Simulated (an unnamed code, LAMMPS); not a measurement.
# Aqueous K+ and HSO4-, 6.0 mol of salt per kg of water at 300 K (173 atoms) in motion, part 3 of 3

Aim: follow aqueous K+ and HSO4-, 6.0 mol of salt per kg of water at 300 K (173 atoms) for a short time with forces from DFT, then look at structure and electrons in the last frame.

unnamed code; Kohn-Sham DFT, revPBE+D3(BJ), PAW (set soft_2), plane waves.

The cell: 66 O, 5 S, 97 H and 5 K. The network of contacts between molecules at the start is that of the classical potential that made the cell. The concentration wasn't checked against solubility and may exceed it. The density was typed from a rule of thumb and may lie off the real one at this temperature. Sampling is at Γ alone, for a cell whose shortest periodic width is 12 Å.

So far. Step 4 (Dynamics at 300 K): Over the second half of 110 fs the temperature averages 308 K with swings of 16 K r.m.s. From first frame to last H has the largest mean square displacement, 0.34 Å² at the end; the farthest move is 1.32 Å. The run spans 0.11 ps, too short for its means to be equilibrium values.

**6. Single point at the last frame**

The last frame is solved once more, with the analyses that the dynamics left out.

Input file input.yaml:

```yaml
crystal:
  lattice:
    - [12.06008, 0.0, 0.0]
    - [0.0, 12.06008, 0.0]
    - [0.0, 0.0, 12.06008]
  atoms:
    - { symbol: O, position: [0.86508, 0.55303, 0.83691] }
    - { symbol: S, position: [0.84239, 0.68444, 0.82087] }
    - { symbol: O, position: [0.8986, 0.71655, 0.72277] }
    - { symbol: O, position: [0.7179, 0.68465, 0.81588] }
    - { symbol: O, position: [0.88159, 0.74547, 0.91821] }
    - { symbol: H, position: [0.94601, 0.54843, 0.86928] }
    - { symbol: O, position: [0.52007, 0.59339, 0.70445] }
    - { symbol: S, position: [0.54295, 0.63525, 0.57787] }
    - { symbol: O, position: [0.54743, 0.75772, 0.58798] }
    - { symbol: O, position: [0.64973, 0.59171, 0.53802] }
    - { symbol: O, position: [0.44536, 0.59132, 0.51693] }
    - { symbol: H, position: [0.57488, 0.63296, 0.75043] }
    - { symbol: O, position: [0.8958, 0.17514, 0.1794] }
    - { symbol: S, position: [0.94797, 0.19612, 0.05657] }
    - { symbol: O, position: [0.93219, 0.09111, 0.99637] }
    - { symbol: O, position: [0.88821, 0.28983, 0.00502] }
    - { symbol: O, position: [0.07069, 0.21052, 0.0758] }
    - { symbol: H, position: [0.94708, 0.20938, 0.23254] }
    - { symbol: O, position: [0.06961, 0.25628, 0.53605] }
    - { symbol: S, position: [0.10689, 0.2277, 0.41721] }
    - { symbol: O, position: [0.18557, 0.31481, 0.3768] }
    - { symbol: O, position: [0.14891, 0.11117, 0.41963] }
    - { symbol: O, position: [0.00336, 0.23848, 0.34655] }
    - { symbol: H, position: [0.00125, 0.20295, 0.55788] }
    - { symbol: O, position: [0.47993, 0.26138, 0.80637] }
    - { symbol: S, position: [0.60397, 0.24296, 0.85752] }
    - { symbol: O, position: [0.67778, 0.18682, 0.77641] }
    - { symbol: O, position: [0.63179, 0.35716, 0.88151] }
    - { symbol: O, position: [0.58332, 0.16987, 0.95405] }
    - { symbol: H, position: [0.44725, 0.19134, 0.78894] }
    - { symbol: O, position: [0.09399, 0.66953, 0.60193] }
    - { symbol: H, position: [0.15166, 0.67318, 0.65729] }
    [... 135 atom lines left out ...]
    - { symbol: H, position: [0.43241, 0.20703, 0.06971] }
    - { symbol: K, position: [0.63789, 0.20519, 0.16005] }
    - { symbol: K, position: [0.73791, 0.43331, 0.69616] }
    - { symbol: K, position: [0.66674, 0.84414, 0.97569] }
    - { symbol: K, position: [0.14473, 0.4437, 0.70552] }
    - { symbol: K, position: [0.74484, 0.85215, 0.60364] }
kpoints:
  mp_grid: { grid: [1, 1, 1] }
hamiltonian:
  xc: revpbe
  dispersion: d3bj
scf:
  occupations: { method: fixed }
output:
  forces: true
  stress: true
  populations: true
  dos:
    method: { smearing: { sigma: 0.15 } }
    de: 0.1
    projected: { site_lists: { H: [H], K: [K], O: [O], S: [S] } }
  eigenvalues: true
  write_density: true
  write_potential: true
  volumetric_format: npy
```

Launch:

```sh
dft run input.yaml --threads 4 --pin off --max-ram 8192MiB --backend cpu --events-out ev --progress --plain --runs-dir out
```

Numbers of over 12 decimals in the logs are rounded to 6 here.

The log of the run:

```text
[...]
Crystal: 173 atoms, lattice volume = 1754.085 Å³
Basis set: ecut = 420 eV, 34457 PW (Γ), exchange–correlation on 162×162×162 points (8 copies of the dense FFT grid, shifted against one another)
Bands: 457, of which v1, the nominal top of the filled ones, is band 284 counted from 1 (283 counted from 0)
Symmetry: 1 space group operations
[...]
k-points: 1
[...]
SCF iter   1: F=—  HF=-51348.462401 eV  |F-HF|=—  |Δ(HF+E_count)|=         —  Δρ=4.19e-3  dr2=3.15e-1  ethr=1.77e-3  ⟨swp⟩=4.0  Hψ=1743  notcnv=0  defer=168
[...]
SCF iter   9: F=-51348.309611 eV  HF=-51348.309611 eV  |F-HF|=9.98e-8  |Δ(HF+E_count)|=   1.51e-7  Δρ=2.35e-6  dr2=7.87e-8  ethr=1.76e-11  ⟨swp⟩=23.0  Hψ=4746  notcnv=0
SCF 1 converged in 9 iterations: F = -51348.309611 eV  dr2 = 7.87e-8
[...]
SCF converged after 9 iterations
Free energy (F): -51348.309611 eV
[...]
Internal energy: -51348.309611 eV  (E = F + TS)
E sigma→0 (E₀):  -51348.309611 eV
Fermi energy:    -0.328077 eV
[...]
--- Forces (eV/Å), atoms counted from 1 ---
  atom   1  O      0.86593349     0.49080279     0.87190753
  atom   2  S     -0.95274028    -0.37611493     3.28177923
  atom   3  O      0.82176845     0.87996531    -2.99640770
  atom   4  O     -0.02578440     0.05412757    -0.63759789
  atom   5  O     -0.09261111    -0.35279717     0.15728981
  atom   6  H     -0.35336573    -0.31528722    -0.38583435
  atom   7  O      0.29940624    -0.28686509    -0.06529668
  atom   8  S     -0.71061813     0.58406533    -0.79695855
  atom   9  O     -0.22609343    -0.07405679    -0.14203895
  atom  10  O      0.05497096    -0.27402546     0.28136753
  atom  11  O      0.94832332     0.44201889     0.50270982
  atom  12  H      0.07228178    -0.02665787     0.07292660
  atom  13  O     -0.48619525     0.15449473    -1.46273748
  atom  14  S      1.19090259    -0.27659500    -0.48298428
[...]
atom 172  K     -0.09713699    -0.04723498    -0.22115527
  atom 173  K      0.22177599     0.30240163     0.23308256
  max |Σ_I F_I| component: 2.32e-4 eV/Å
--- Stress (GPa, compression-positive) ---
       -0.940680       0.084681      -0.056802
        0.084681       1.268987      -0.205472
       -0.056801      -0.205472       1.375398
  P = ⅓ Tr σ = 0.5679 GPa (5.679 kbar)
--- Band table (eV) ---
[...]
--- Löwdin populations: 173 sites ---
  site symbol       q [e]
     0      O      6.6824
     1      S      3.5520
     2      O      6.7639
[...]
172      K      8.1615
  spilling = 0.012693 (of n_electrons = 568.000000)
```

Run time: 39 s. Hardware: 4 threads of Arm Neoverse V1, shared host; peak memory 2.4 GiB; 2.5 min of CPU time.

Numbers from this run:

```yaml
free_energy: -51348.3096 eV
free_energy_per_atom: -296.8110 eV/atom
scf_cycles: 9
pressure: 0.5679 GPa
r_m_s_force_component: 0.7244 eV/Å
longest_force: 3.438 eV/Å
fermi_energy: -0.3281 eV
spacing_of_highest_filled_and_lowest_empty_level: 4.402 eV
spilling_of_the_projection: 0.01269
```

Length of the force by element:

```tsv
element	coordination	atoms	mean length of the force (eV/Å)	spread	least	most
H	all	97	0.893	0.495	0.106	2.44
K	all	5	0.274	0.117	0.0806	0.442
O	all	66	1.30	0.646	0.277	3.23
S	all	5	2.33	0.934	1.22	3.44
```

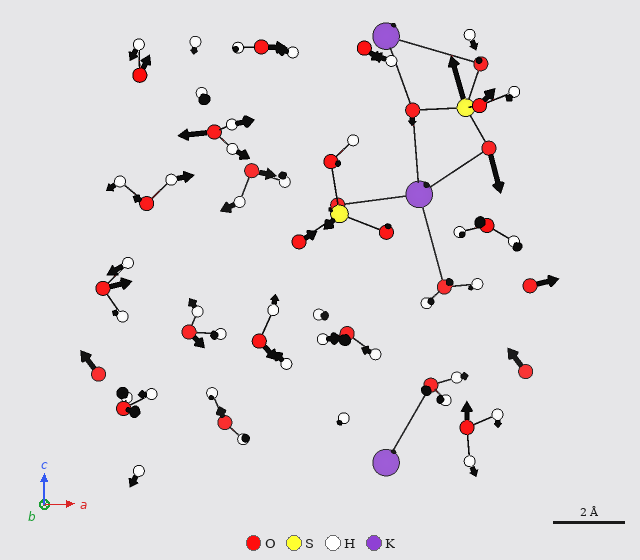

Forces as arrows; the longest in the cell is 3.44 eV/Å. Drawn is a slice 4 Å thick, seen along the normal of the ac plane. Bonds to atoms that aren't drawn are left out.

Löwdin charges by element (they lack the spilled electrons, 0.042 e an atom on average):

```tsv
element	coordination	atoms	mean charge (e)	spread	least	most
H	all	97	0.390	0.012	0.363	0.430
K	all	5	0.843	0.0063	0.834	0.852
O	all	66	-0.713	0.0409	-0.823	-0.645
S	all	5	2.43	0.0155	2.40	2.45
```

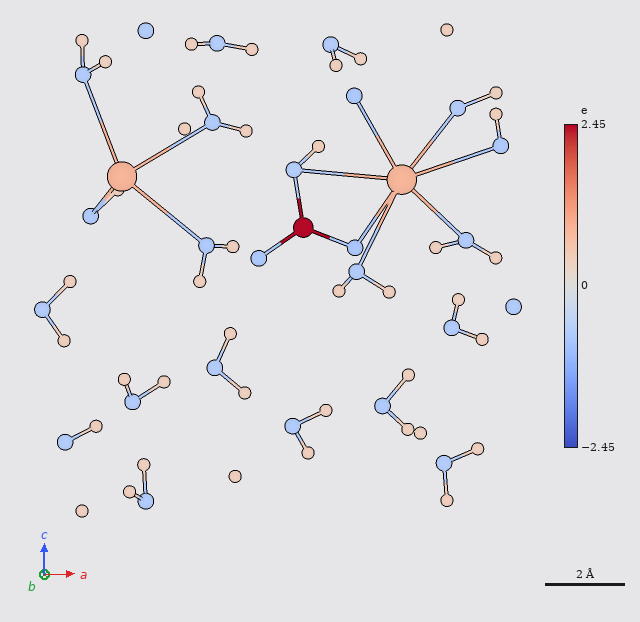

Atoms coloured by Löwdin charge. Drawn is a slice 4 Å thick, seen along the normal of the ac plane. Bonds to atoms that aren't drawn are left out.

States in the cell by windows of 1 eV, zero at the Fermi level; the larger projections on atomic orbitals stand beside the total:

```tsv
from (eV)	to (eV)	total	O p	H s	O s	K p
-14	-12	0.0	0.0	0.0	0.0	0.0
-12	-11	28.4	0.4	0.1	0.1	27.8
-11	-10	6.6	2.3	0.5	1.1	1.7
-10	-9	5.0	2.4	0.5	1.1	0.0
-9	-8	4.6	2.9	0.9	0.3	0.0
-8	-7	40.4	27.1	10.3	1.3	0.1
-7	-6	60.5	41.4	14.1	2.3	0.1
-6	-5	23.4	16.0	2.2	2.8	0.0
-5	-4	32.0	24.8	2.7	3.6	0.0
-4	-3	54.7	46.0	2.7	4.5	0.1
-3	-2	47.3	43.2	0.7	1.6	0.0
-2	-1	81.9	80.0	0.4	0.3	0.1
-1	0	39.8	39.2	0.1	0.1	0.0
0	1	1.3	1.3	0.0	0.0	0.0
1	4	0.0	0.0	0.0	0.0	0.0
4	5	2.0	0.1	0.9	0.5	0.0
```

With fixed occupations the program's Fermi level is the highest filled level; weight inside the gap is the broadening of levels at its edges.

Between -26 and -14 eV lie 132 more states.

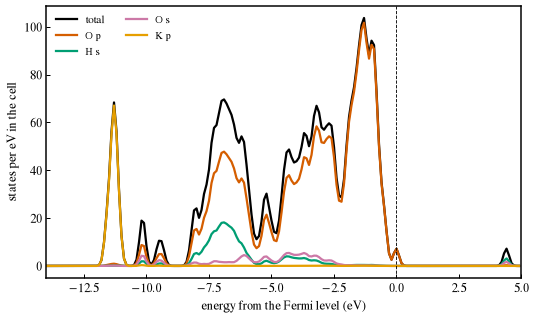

Total and projected density of states, with the broadening of the input.

The levels nearest the highest filled one (over half full), pooled over k-points and spins:

```tsv
level less the highest filled one (eV)	occupation
-0.691	2
-0.65	2
-0.525	2
-0.516	2
-0.421	2
0	2
4.40	0
5.58	0
5.61	0
5.82	0
5.86	0
6.02	0
```

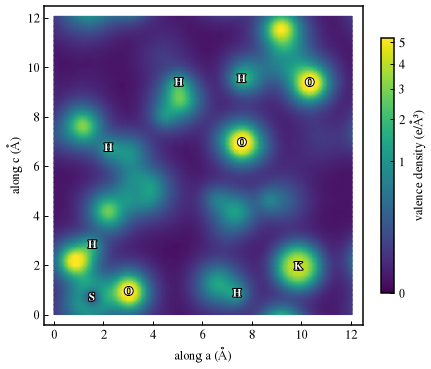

Valence density in the ac plane at fractional y = 0.196, with atoms of S and O and H and K within 0.2 Å of it. It is the smooth field of the valence electrons, not physical close to the nuclei. The map starts off the cell's origin, so that atoms lie inside it. The colour scale is stretched toward low values.

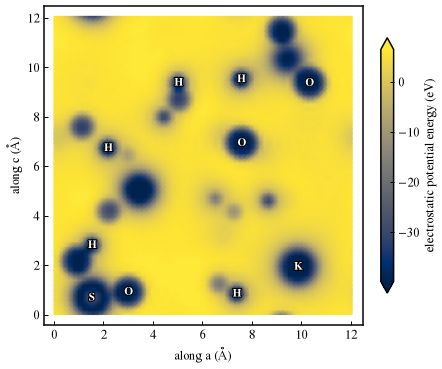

Electrostatic potential energy in the ac plane at fractional y = 0.196, with atoms of S and O and H and K within 0.2 Å of it. With pseudopotentials it is smooth inside the atoms' cores, unlike the true potential. The map starts off the cell's origin, so that atoms lie inside it.

Mean Löwdin charges: H +0.39, K +0.84, O -0.71, S +2.43 e (they miss 1.3 % of the electrons, so they add up to more than the cell's charge). The largest share in the top eV of filled states is O p (99 % of the projected weight), and in the lowest eV of empty states H s (46 % of the projected weight).

Local excerpt of 10 atoms (numbers count through the whole input) about O148, picked at random; x, y, z are measured from there.

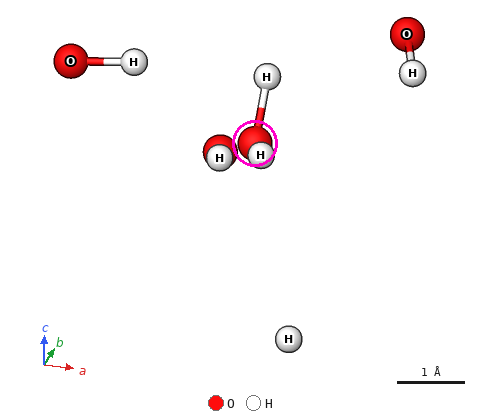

The atoms of the table, within 3.1 Å (arrows a, b, c point along x, y, z); some may hide others; the central atom is ringed.

```tsv
atom	x	y	z	distance (Å)	bonds	Löwdin charge (e)	Fx	Fy	Fz (eV/Å)
O148	0.00	0.00	0.00	0.00	2	-0.68	-1.02	2.33	1.23
H150	0.36	-0.85	0.26	0.95	1	0.43	0.30	-0.61	0.47
H149	-0.01	0.60	0.84	1.03	1	0.39	0.78	-1.55	-1.51
H155	-0.92	1.19	-0.96	1.78	1	0.39	-0.30	1.31	-0.71
H113	-1.94	0.04	1.03	2.20	1	0.39	0.24	-0.37	0.03
O154	-1.20	2.11	-1.33	2.77	2	-0.64	-0.69	-1.11	-0.26
H135	2.36	0.35	1.41	2.77	1	0.38	-0.69	0.77	0.18
O133	1.97	1.28	1.56	2.82	2	-0.68	0.80	-0.93	-0.35
O112	-2.90	-0.09	0.95	3.05	4	-0.72	-0.31	0.58	0.19
H137	0.74	-0.50	-2.94	3.07	1	0.41	-0.08	-0.11	0.07
```

The column of bonds counts only the pairs H-O within 1.21 Å, O-K within 3.15 Å, O-S within 2.09 Å; other neighbours, such as metal atoms beside each other in a compound, aren't counted, and periodic images can show an atom twice.

**7. What came out**

* mean temperature, second half: 307.6 K
* temperature swing, second half: 16.47 K
* free energy per atom: -296.8110 eV/atom
* pressure: 0.5679 GPa
* r.m.s. force component: 0.7244 eV/Å
* gap (highest filled to lowest empty level): 4.402 eV
* wall time of the 3 DFT runs: 48 min

What this shows: Over the second half of 110 fs the temperature averages 308 K with swings of 16 K r.m.s. The run spans 0.11 ps, too short for its means to be equilibrium values. The 46 water molecules hold 2.57 hydrogen bonds each to other water on average, with a mean O–O distance of 2.84 Å. Between filled and empty levels lie 4.40 eV (at Γ alone); a semilocal functional tends to put such gaps too low. In a disordered cell it changes from sample to sample and from frame to frame.

Caveats: The pressure of a single frame lacks the kinetic term, about 0.42 GPa here.

[Logs are printed without paths, hosts, clocks, repeated set-up lines and the standing remarks that a program may print on its own settings, such as how far it seeks lower states.]

[Hosts, paths, dates, database ids (printed as entryN), source tags and the programs' standing remarks are cut or masked in the printed files.]
